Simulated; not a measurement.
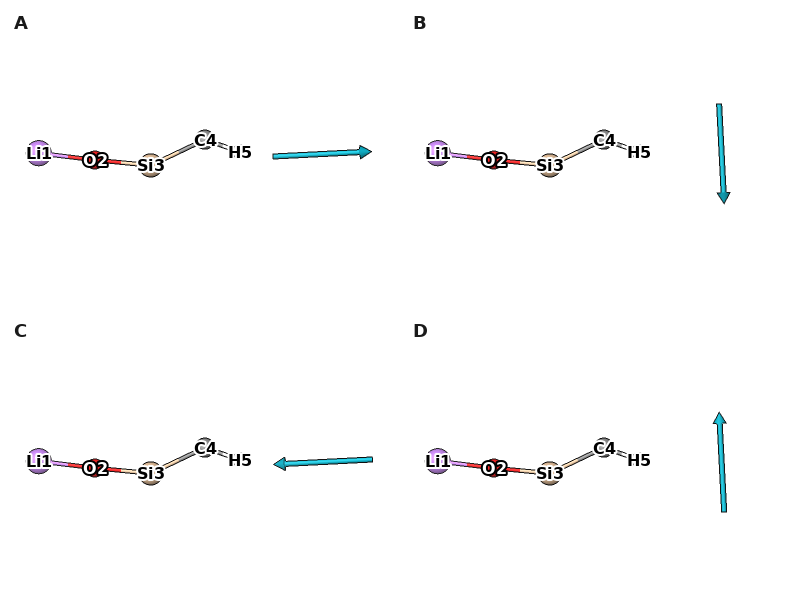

The same molecule four times, each with an arrow. The geometry was computed by an optimisation with PBE-D4/def2-SVP. No frequency run is at hand to confirm it as a minimum. Method: RKS PBE-D4/def2-SVP.

Which arrow points along the dipole moment, from the negative to the positive end?

Answer. C. The dipole moment is 9.10 D; it points from the side of H5 to the side of Li1 (the outermost atoms at the two ends).

Timing: the run behind this (5 atoms in its input) took 17 s of wall time on 2 threads of Arm Neoverse V1. The host was shared with other jobs. The program was a development build.
